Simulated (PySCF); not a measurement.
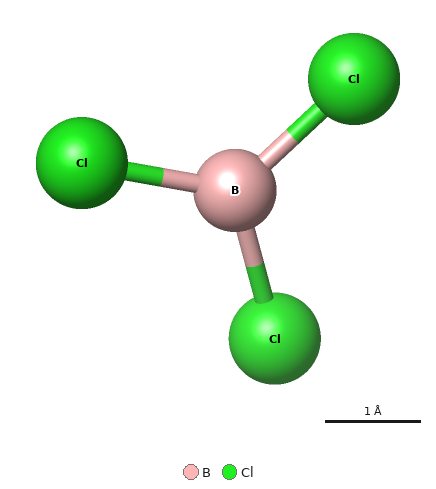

**Figure 1.** The input geometry (ball-and-stick view, seen at a tilt). Bond lengths as drawn: B–Cl 1.70 to 1.79 Å.

**Geometry relaxation, with input and output: BCl3 (part 1 of 3)**

BCl3, computed with MP2/4-31G, RHF (PySCF 2.14.0).

The atoms were displaced at random from an optimised geometry.

**Input file (run.py)**
```python
# BCl3
from pyscf import gto, mp
from pyscf.geomopt.geometric_solver import kernel as optimise

molecule = gto.M(
    atom='B -0.004065 0.052307 0.023805; Cl 1.717365 -0.038213 0.034417; Cl -0.865141 1.519396 -0.006406; Cl -0.907174 -1.486105 -0.043820',
    max_memory=1860,
    verbose=4,
    spin=0,
    basis='4-31g',
)

calc0 = molecule.RHF()
calc0.kernel()
pt = mp.MP2(calc0, frozen=16).run()
converged, mol_eq = optimise(pt, maxsteps=100, convergence_set='GAU_TIGHT')
print('converged:', converged)
print(mol_eq.tostring())

calc0.reset(mol_eq)
molecule = mol_eq
calc0.kernel()
pt = mp.MP2(calc0, frozen=16).run()
etot = pt.e_tot
print('E(%s) = %.9f' % ('MP2', etot))
calc0.analyze()
```

Launch command:
```bash
OMP_NUM_THREADS=1 python run.py
```

**The program's output**
```
PySCF version 2.14.0

[INPUT] num. atoms = 4
[INPUT] num. electrons = 56
[INPUT] charge = 0
[INPUT] spin (= nelec alpha-beta = 2S) = 0
[INPUT] symmetry False subgroup None
[INPUT] Mole.unit = angstrom
[INPUT] Symbol           X                Y                Z      unit          X                Y                Z       unit  Magmom
[INPUT]  1 B     -0.004065000000   0.052307000000   0.023805000000 AA   -0.007681736696   0.098845904398   0.044984930395 Bohr   0.0
[INPUT]  2 Cl     1.717365000000  -0.038213000000   0.034417000000 AA    3.245349505914  -0.072212104398   0.065038704029 Bohr   0.0
[INPUT]  3 Cl    -0.865141000000   1.519396000000  -0.006406000000 AA   -1.634879549132   2.871242314760  -0.012105585554 Bohr   0.0
[INPUT]  4 Cl    -0.907174000000  -1.486105000000  -0.043820000000 AA   -1.714310407326  -2.808331442347  -0.082807798778 Bohr   0.0

nuclear repulsion = 230.309894016866
number of shells = 26
number of NR pGTOs = 128
number of NR cGTOs = 48
basis = 4-31g
ecp = {}

******** <class 'pyscf.scf.hf.RHF'> ********
method = RHF
initial guess = minao
damping factor = 0
level_shift factor = 0
DIIS = <class 'pyscf.scf.diis.CDIIS'>
diis_start_cycle = 1
diis_space = 8
diis_damp = 0
SCF conv_tol = 1e-09
SCF conv_tol_grad = None
SCF max_cycles = 50
direct_scf = True
direct_scf_tol = 1e-13
Set gradient conv threshold to 3.16228e-05
Initial guess from minao.
init E= -1402.27495750928
  HOMO = -0.40453710670502  LUMO = 0.077778683420064  gap/eV = 13.12448
cycle= 1 E= -1401.62942876115  delta_E= 0.646  |g|= 0.48  |ddm|= 2.09
  HOMO = -0.466822204963972  LUMO = -0.0199617249525614  gap/eV = 12.15969
cycle= 2 E= -1401.70082844519  delta_E= -0.0714  |g|= 0.234  |ddm|= 1.03
  HOMO = -0.468053076739595  LUMO = 0.0656528571067867  gap/eV = 14.52288
cycle= 3 E= -1401.71766352733  delta_E= -0.0168  |g|= 0.0234  |ddm|= 0.353
  HOMO = -0.464491288460678  LUMO = 0.0717358148665799  gap/eV = 14.59148
cycle= 4 E= -1401.71797234423  delta_E= -0.000309  |g|= 0.00421  |ddm|= 0.0575
  HOMO = -0.465957756854664  LUMO = 0.070276857682684  gap/eV = 14.59169
cycle= 5 E= -1401.71798295523  delta_E= -1.06e-05  |g|= 0.000742  |ddm|= 0.0118
  HOMO = -0.465978829090535  LUMO = 0.0702853386463926  gap/eV = 14.59249
cycle= 6 E= -1401.71798347505  delta_E= -5.2e-07  |g|= 0.000228  |ddm|= 0.00233
  HOMO = -0.465960884038219  LUMO = 0.0703458036988769  gap/eV = 14.59365
cycle= 7 E= -1401.71798352959  delta_E= -5.45e-08  |g|= 4.3e-05  |ddm|= 0.00072
  HOMO = -0.465964950649998  LUMO = 0.0703426028247829  gap/eV = 14.59367
cycle= 8 E= -1401.71798353116  delta_E= -1.57e-09  |g|= 1.18e-05  |ddm|= 0.000116
  HOMO = -0.465963774829587  LUMO = 0.070340831446869  gap/eV = 14.59359
cycle= 9 E= -1401.71798353125  delta_E= -8.8e-11  |g|= 2.44e-06  |ddm|= 3.02e-05
  HOMO = -0.465963688674453  LUMO = 0.0703409115372604  gap/eV = 14.59359
Extra cycle  E= -1401.71798353125  delta_E= -3.41e-12  |g|= 1.07e-06  |ddm|= 6.23e-06
converged SCF energy = -1401.71798353125

******** <class 'pyscf.mp.mp2.RMP2'> ********
nocc = 12, nmo = 32
frozen orbitals 16
E(RMP2) = -1401.9140269574  E_corr = -0.196043426155485
E(SCS-RMP2) = -1401.91010146271  E_corr = -0.192117931457341
E_corr(same-spin) = -0.0497702076106629
E_corr(oppo-spin) = -0.146273218544822
Create scanner for <class 'pyscf.grad.mp2.Gradients'>
Set <class 'pyscf.mp.mp2.RMP2'> as a scanner
Create scanner for <class 'pyscf.scf.hf.RHF'>

#|     Arguments passed to driver run_optimizer():      |#
convergence_set           GAU_TIGHT
customengine              <pyscf.geomopt.geometric_solver.PySCFEngine object>
maxiter                   100
----------------------------------------------------------
Custom engine selected.
Bonds will be generated from interatomic distances less than 1.20 times sum of covalent radii
12 internal coordinates being used (instead of 12 Cartesians)
Internal coordinate system (atoms numbered from 1):
Distance 1-2
Distance 1-3
Distance 1-4
Angle 2-1-4
Angle 3-1-4
Out-of-Plane 1-2-3-4
Translation-X 1-4
Translation-Y 1-4
Translation-Z 1-4
Rotation-A 1-4
Rotation-B 1-4
Rotation-C 1-4
<class 'geometric.internal.Distance'> : 3
<class 'geometric.internal.Angle'> : 2
<class 'geometric.internal.OutOfPlane'> : 1
<class 'geometric.internal.TranslationX'> : 1
<class 'geometric.internal.TranslationY'> : 1
<class 'geometric.internal.TranslationZ'> : 1
<class 'geometric.internal.RotationA'> : 1
<class 'geometric.internal.RotationB'> : 1
<class 'geometric.internal.RotationC'> : 1
> ===== Optimization Info: ====
> Job type: Energy minimization
> Maximum number of optimization cycles: 100
> Initial / maximum trust radius (Angstrom): 0.100 / 0.300
> Convergence Criteria:
> Will converge when all 5 criteria are reached:
>  |Delta-E| < 1.00e-06
>  RMS-Grad  < 1.00e-05
>  Max-Grad  < 1.50e-05
>  RMS-Disp  < 4.00e-05
>  Max-Disp  < 6.00e-05
> === End Optimization Info ===

Geometry optimization cycle 1
Cartesian coordinates (Angstrom)
 Atom        New coordinates             dX        dY        dZ
   B  -0.004065   0.052307   0.023805    0.000000  0.000000 -0.000000
  Cl   1.717365  -0.038213   0.034417    0.000000  0.000000  0.000000
  Cl  -0.865141   1.519396  -0.006406    0.000000  0.000000  0.000000
  Cl  -0.907174  -1.486105  -0.043820    0.000000  0.000000  0.000000

WARN: Mole.unit (angstrom) is changed to Bohr

New geometry
   1 B     -0.004065000000   0.052307000000   0.023805000000 AA   -0.007681736696   0.098845904398   0.044984930395 Bohr
   2 Cl     1.717365000000  -0.038213000000   0.034417000000 AA    3.245349505914  -0.072212104398   0.065038704029 Bohr
   3 Cl    -0.865141000000   1.519396000000  -0.006406000000 AA   -1.634879549132   2.871242314760  -0.012105585554 Bohr
   4 Cl    -0.907174000000  -1.486105000000  -0.043820000000 AA   -1.714310407326  -2.808331442347  -0.082807798778 Bohr

******** <class 'pyscf.scf.hf.RHF_Scanner'> ********
method = RHF_Scanner
initial guess = minao
damping factor = 0
level_shift factor = 0
DIIS = <class 'pyscf.scf.diis.CDIIS'>
diis_start_cycle = 1
diis_space = 8
diis_damp = 0
SCF conv_tol = 1e-09
SCF conv_tol_grad = None
SCF max_cycles = 50
direct_scf = True
direct_scf_tol = 1e-13
Set gradient conv threshold to 3.16228e-05
init E= -1401.71798353125
  HOMO = -0.465963631476219  LUMO = 0.0703409116135383  gap/eV = 14.59359
cycle= 1 E= -1401.71798353125  delta_E= -1.36e-12  |g|= 4.87e-07  |ddm|= 2.64e-06
  HOMO = -0.465963626095005  LUMO = 0.070340883334495  gap/eV = 14.59359
Extra cycle  E= -1401.71798353125  delta_E= 9.09e-13  |g|= 2.35e-07  |ddm|= 1.19e-06
converged SCF energy = -1401.71798353125

******** <class 'pyscf.mp.mp2.RMP2_Scanner'> ********
nocc = 12, nmo = 32
frozen orbitals 16
E(RMP2_Scanner) = -1401.91402696879  E_corr = -0.196043437535667
E(SCS-RMP2_Scanner) = -1401.91010147299  E_corr = -0.192117941736824
E_corr(same-spin) = -0.0497702115068964
E_corr(oppo-spin) = -0.146273226028771
--------------- RMP2_Scanner gradients ---------------
         x                y                z
0 B     0.0071927544     0.0324409172     0.0040394458
1 Cl    -0.0352310673    -0.0024997030    -0.0019501513
2 Cl     0.0202893165    -0.0405137944    -0.0009676479
3 Cl     0.0077489965     0.0105725803    -0.0011216466
----------------------------------------------
cycle 1: E = -1401.91402697  dE = -1401.91  norm(grad) = 0.0678144
Step    0 : Gradient = 3.391e-02/4.532e-02 (rms/max) Energy = -1401.9140269688
Hessian Eigenvalues: 4.50000e-02 5.00000e-02 5.00000e-02 ... 2.73192e-01 3.31673e-01 3.57240e-01

Geometry optimization cycle 2
Cartesian coordinates (Angstrom)
 Atom        New coordinates             dX        dY        dZ
   B  -0.021909   0.007915  -0.083593   -0.017844 -0.044392 -0.107398
  Cl   1.751060   0.013593   0.071673    0.033695  0.051806  0.037256
  Cl  -0.839610   1.571560   0.031619    0.025531  0.052164  0.038025
  Cl  -0.948556  -1.545683  -0.011702   -0.041382 -0.059578  0.032118
New geometry
   1 B     -0.021909116584   0.007915495059  -0.083593493902 AA   -0.041402229975   0.014958117802  -0.157968809271 Bohr
   2 Cl     1.751059928762   0.013592673479   0.071672687473 AA    3.309023693061   0.025686430176   0.135441749936 Bohr
   3 Cl    -0.839610071437   1.571560028536   0.031618909740 AA   -1.586633086443   2.969818042247   0.059751079766 Bohr
   4 Cl    -0.948555740741  -1.545683197075  -0.011702103310 AA   -1.792510563884  -2.920917917814  -0.022113770338 Bohr

******** <class 'pyscf.scf.hf.RHF_Scanner'> ********
method = RHF_Scanner
initial guess = minao
damping factor = 0
level_shift factor = 0
DIIS = <class 'pyscf.scf.diis.CDIIS'>
diis_start_cycle = 1
diis_space = 8
diis_damp = 0
SCF conv_tol = 1e-09
SCF conv_tol_grad = None
SCF max_cycles = 50
direct_scf = True
direct_scf_tol = 1e-13
Set gradient conv threshold to 3.16228e-05
init E= -1401.63643832016
  HOMO = -0.48562692860118  LUMO = 0.0393878180754799  gap/eV = 14.28638
cycle= 1 E= -1401.71859612607  delta_E= -0.0822  |g|= 0.0447  |ddm|= 0.29
  HOMO = -0.468285629044927  LUMO = 0.0568283190247025  gap/eV = 14.28908
cycle= 2 E= -1401.71966861251  delta_E= -0.00107  |g|= 0.0174  |ddm|= 0.101
  HOMO = -0.470471026153456  LUMO = 0.0534870643757943  gap/eV = 14.25763
cycle= 3 E= -1401.71982781127  delta_E= -0.000159  |g|= 0.00671  |ddm|= 0.0327
  HOMO = -0.470707218771085  LUMO = 0.0544447750702217  gap/eV = 14.29011
cycle= 4 E= -1401.71986530228  delta_E= -3.75e-05  |g|= 0.00111  |ddm|= 0.0231
  HOMO = -0.470461430419244  LUMO = 0.0545158917736437  gap/eV = 14.28536
cycle= 5 E= -1401.71986604635  delta_E= -7.44e-07  |g|= 0.000303  |ddm|= 0.00304
  HOMO = -0.470481115644078  LUMO = 0.0545855175324268  gap/eV = 14.28779
cycle= 6 E= -1401.7198660992  delta_E= -5.29e-08  |g|= 7.85e-05  |ddm|= 0.000708
  HOMO = -0.470489055948614  LUMO = 0.0545577033072449  gap/eV = 14.28725
cycle= 7 E= -1401.71986610291  delta_E= -3.72e-09  |g|= 1.95e-05  |ddm|= 0.000185
  HOMO = -0.470487815668936  LUMO = 0.054562082445065  gap/eV = 14.28734
cycle= 8 E= -1401.71986610328  delta_E= -3.66e-10  |g|= 5.86e-06  |ddm|= 5.73e-05
  HOMO = -0.470487638160079  LUMO = 0.0545617996397967  gap/eV = 14.28732
Extra cycle  E= -1401.71986610331  delta_E= -2.91e-11  |g|= 2.77e-06  |ddm|= 1.38e-05
converged SCF energy = -1401.71986610331

******** <class 'pyscf.mp.mp2.RMP2_Scanner'> ********
nocc = 12, nmo = 32
frozen orbitals 16
E(RMP2_Scanner) = -1401.91759836034  E_corr = -0.19773225703505
E(SCS-RMP2_Scanner) = -1401.91393916943  E_corr = -0.194073066126416
E_corr(same-spin) = -0.0498526642103584
E_corr(oppo-spin) = -0.147879592824692
--------------- RMP2_Scanner gradients ---------------
         x                y                z
0 B     0.0010677146     0.0088490044    -0.0161885481
1 Cl    -0.0084393695     0.0053192207     0.0052253366
2 Cl     0.0106435930    -0.0080918195     0.0052800847
3 Cl    -0.0032719382    -0.0060764055     0.0056831268
----------------------------------------------
cycle 2: E = -1401.91759836  dE = -0.00357139  norm(grad) = 0.0274755
Step    1 : Displace = 8.681e-02/1.176e-01 (rms/max) Trust = 1.000e-01 (=) Grad = 1.374e-02/1.848e-02 (rms/max) E (change) = -1401.9175983603 (-3.571e-03) Quality = 0.580
Hessian Eigenvalues: 5.00000e-02 5.00000e-02 5.00000e-02 ... 2.74599e-01 3.42057e-01 4.30768e-01

Geometry optimization cycle 3
Cartesian coordinates (Angstrom)
 Atom        New coordinates             dX        dY        dZ
   B  -0.015337   0.011992   0.072178    0.006572  0.004076  0.155772
  Cl   1.808343  -0.024775   0.019940    0.057283 -0.038367 -0.051733
  Cl  -0.902409   1.603016  -0.023708   -0.062799  0.031456 -0.055327
  Cl  -0.949612  -1.542849  -0.060414   -0.001056  0.002835 -0.048712
New geometry
   1 B     -0.015336962338   0.011991775629   0.072178172173 AA   -0.028982658401   0.022661171687   0.136396977579 Bohr
   2 Cl     1.808342615617  -0.024774537025   0.019939524453 AA    3.417272282896  -0.046817089840   0.037680240270 Bohr
   3 Cl    -0.902408978903   1.603016276120  -0.023707674963 AA   -1.705305822475   3.029261735087  -0.044801012730 Bohr
   4 Cl    -0.949611674376  -1.542848514724  -0.060414021663 AA   -1.794505989261  -2.915561144521  -0.114165955027 Bohr

******** <class 'pyscf.scf.hf.RHF_Scanner'> ********
method = RHF_Scanner
initial guess = minao
damping factor = 0
level_shift factor = 0
DIIS = <class 'pyscf.scf.diis.CDIIS'>
diis_start_cycle = 1
diis_space = 8
diis_damp = 0
SCF conv_tol = 1e-09
SCF conv_tol_grad = None
SCF max_cycles = 50
direct_scf = True
direct_scf_tol = 1e-13
Set gradient conv threshold to 3.16228e-05
init E= -1401.64752915523
  HOMO = -0.488757423742422  LUMO = 0.0310832863009167  gap/eV = 14.14559
cycle= 1 E= -1401.71731823534  delta_E= -0.0698  |g|= 0.0444  |ddm|= 0.304
  HOMO = -0.471998721857369  LUMO = 0.0495891924842753  gap/eV = 14.19313
cycle= 2 E= -1401.71878565697  delta_E= -0.00147  |g|= 0.0174  |ddm|= 0.102
  HOMO = -0.473610635659595  LUMO = 0.0454556571721481  gap/eV = 14.12451
cycle= 3 E= -1401.71906431904  delta_E= -0.000279  |g|= 0.00582  |ddm|= 0.0541
  HOMO = -0.473338148646451  LUMO = 0.0477693429118002  gap/eV = 14.18006
cycle= 4 E= -1401.71908615283  delta_E= -2.18e-05  |g|= 0.00124  |ddm|= 0.0154
  HOMO = -0.473092432796766  LUMO = 0.047778768583647  gap/eV = 14.17363
cycle= 5 E= -1401.71908693431  delta_E= -7.81e-07  |g|= 0.000285  |ddm|= 0.00264
  HOMO = -0.473132286059799  LUMO = 0.0477799741401062  gap/eV = 14.17474
cycle= 6 E= -1401.71908698151  delta_E= -4.72e-08  |g|= 4.52e-05  |ddm|= 0.000583
  HOMO = -0.473136617965697  LUMO = 0.0477702200452841  gap/eV = 14.17460
cycle= 7 E= -1401.71908698262  delta_E= -1.1e-09  |g|= 1.31e-05  |ddm|= 9.21e-05
  HOMO = -0.473136205537581  LUMO = 0.0477719798769713  gap/eV = 14.17463
cycle= 8 E= -1401.7190869827  delta_E= -8.07e-11  |g|= 2.89e-06  |ddm|= 2.45e-05
  HOMO = -0.47313602510401  LUMO = 0.0477720560342914  gap/eV = 14.17463
Extra cycle  E= -1401.71908698271  delta_E= -1.05e-11  |g|= 1.3e-06  |ddm|= 6.63e-06
converged SCF energy = -1401.71908698271

******** <class 'pyscf.mp.mp2.RMP2_Scanner'> ********
nocc = 12, nmo = 32
frozen orbitals 16
E(RMP2_Scanner) = -1401.91807926172  E_corr = -0.198992279013743
E(SCS-RMP2_Scanner) = -1401.91458930514  E_corr = -0.195502322435137
E_corr(same-spin) = -0.049948168132332
E_corr(oppo-spin) = -0.149044110881411
--------------- RMP2_Scanner gradients ---------------
         x                y                z
0 B    -0.0008184562    -0.0009064127     0.0143205031
1 Cl     0.0132792477    -0.0008382880    -0.0045120236
2 Cl    -0.0068437291     0.0109244737    -0.0048327349
3 Cl    -0.0056170624    -0.0091797730    -0.0049757446
----------------------------------------------
cycle 3: E = -1401.91807926  dE = -0.000480901  norm(grad) = 0.0270939
Step    2 : Displace = 1.026e-01/1.560e-01 (rms/max) Trust = 1.000e-01 (=) Grad = 1.355e-02/1.437e-02 (rms/max) E (change) = -1401.9180792617 (-4.809e-04) Quality = 0.068
Hessian Eigenvalues: 5.00000e-02 5.00000e-02 5.00000e-02 ... 2.74928e-01 3.40059e-01 3.77395e-01

Geometry optimization cycle 4
Cartesian coordinates (Angstrom)
 Atom        New coordinates             dX        dY        dZ
   B  -0.003132   0.033521   0.001327    0.012205  0.021529 -0.070851
  Cl   1.791378  -0.054429   0.043485   -0.016965 -0.029654  0.023545
  Cl  -0.920282   1.576381   0.000597   -0.017873 -0.026636  0.024305
  Cl  -0.926979  -1.508088  -0.037413    0.022633  0.034761  0.023001
New geometry
   1 B     -0.003132175879   0.033520900000   0.001326716343 AA   -0.005918954586   0.063345320449   0.002507130534 Bohr
   2 Cl     1.791378040876  -0.054428619710   0.043484985115 AA    3.385213882815  -0.102855184591   0.082174712398 Bohr
   3 Cl    -0.920282090827   1.576380556908   0.000597254271 AA   -1.739081109006   2.978927520646   0.001128646999 Bohr
   4 Cl    -0.926978774169  -1.508087837197  -0.037412955729 AA   -1.751736006465  -2.849872984089  -0.070700239839 Bohr
```

Run time: the PySCF run behind this (4 atoms in its input) took 17 s of wall time on one thread of Intel Xeon 6975P-C (Granite Rapids). The host was shared, so the time is rough.
